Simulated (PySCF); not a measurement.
**C₄H₁₀ClFSi (SMILES CC(C)(F)[SiH2]CCl): density, localisation and related maps**

Input

```
{"job": {"kind": "nmr", "xc": "PBE0", "basis": "pcSseg-1"}, "charge": 0, "multiplicity": 1}
C     -1.629506     0.685162    -1.177248
C     -0.608915    -0.163926    -0.435681
C     -1.260806    -0.943741     0.697496
F     -0.118188    -1.113084    -1.356632
Si     0.931603     0.857427     0.124372
C      2.283573    -0.392133     0.623208
Cl     3.734146     0.520156     1.120895
H     -1.988958     1.476574    -0.526141
H     -2.473465     0.076168    -1.497716
H     -1.174932     1.133009    -2.057180
H     -1.641517    -0.253657     1.444746
H     -2.085886    -1.543803     0.316696
H     -0.541097    -1.611369     1.165093
H      0.560956     1.682950     1.276077
H      1.412281     1.657819    -1.000173
H      2.007891    -1.016730     1.469981
H      2.585822    -1.038792    -0.197703
```

Command:

```sh
OMP_NUM_THREADS=1 python probes_run.py task.json out
```

Geometry: GFN2-xTB.

Method: PySCF 2.14.0, PBE0/pcSseg-1, SCF density, gas phase, non-relativistic.

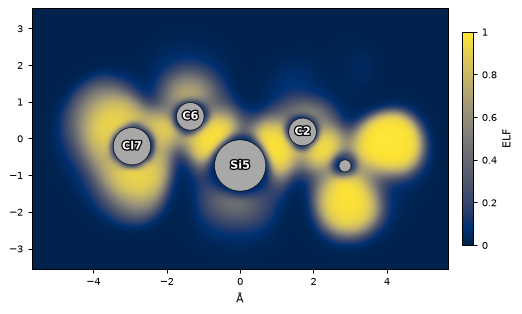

Figure 1. Electron localisation function on the plane of atoms C2, Si5 and C6. Grey discs cover the atomic cores.

**What do the fields say about this system?**

- Atoms in the plane: C, Si and Cl.
- C–Cl (1.78 Å): the ELF peaks at about 0.90 between the atoms; localised, covalent bonding.
- C–Si (1.91 Å): the ELF peaks at about 0.95 between the atoms (localised, covalent bonding).
- The ELF also peaks beside Cl7, away from the bonds: lone-pair regions.

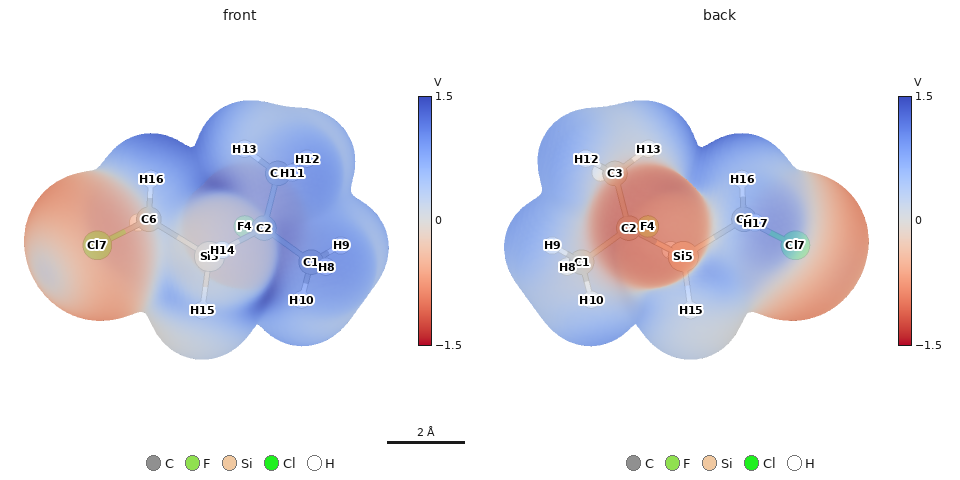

Figure 2. The molecular electrostatic potential painted on the density surface at 0.002 e/bohr³, seen from the front and from behind; red is negative and blue positive.

**Where is the surface potential most negative and most positive?**

The most negative region (about −1.0 V, or −23 kcal/mol for a unit charge) lies over F4, the most positive (about +1.2 V, or +28 kcal/mol for a unit charge) over Si5.

**How polar is the molecule by this calculation?**

Its dipole moment is 2.57 D.

Time and hardware: the PBE0/pcSseg-1 NMR shielding run behind this (17 atoms in its input) needed 26 s of wall time on one thread of Arm Neoverse V2, with a peak memory of 0.83 GiB. The host was shared with other jobs.
